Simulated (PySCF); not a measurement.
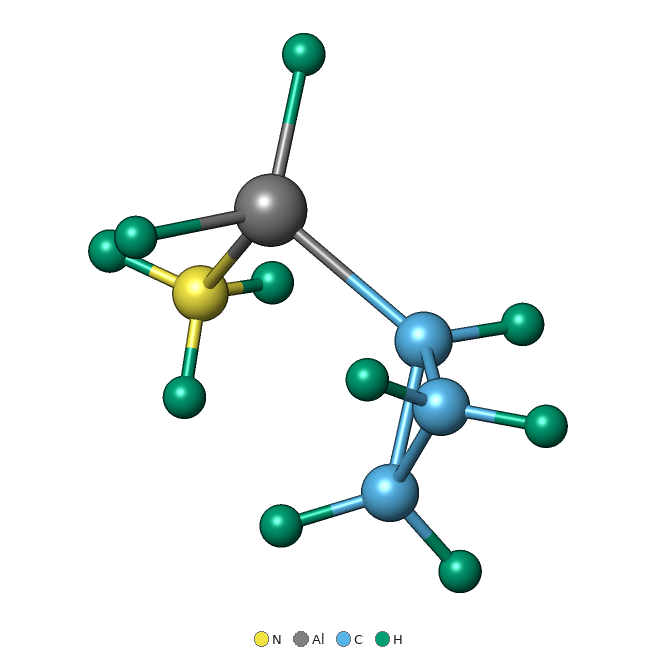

The picture comes from a calculation with PySCF.

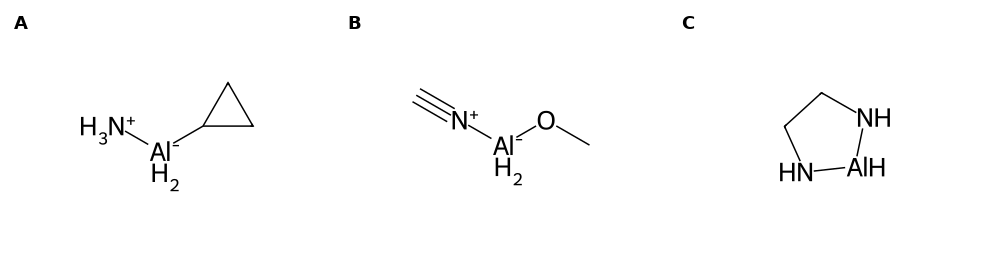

### Which structural formula matches the 3D model?

A, `[NH3+][AlH2-][CH]1CC1`.

Cost: 3 timed runs behind this (inputs of 11 to 15 atoms) needed 37 s to 1.7 min of wall time each, on one thread of Arm Neoverse V1. The hosts were shared with other jobs, which can slow a run.
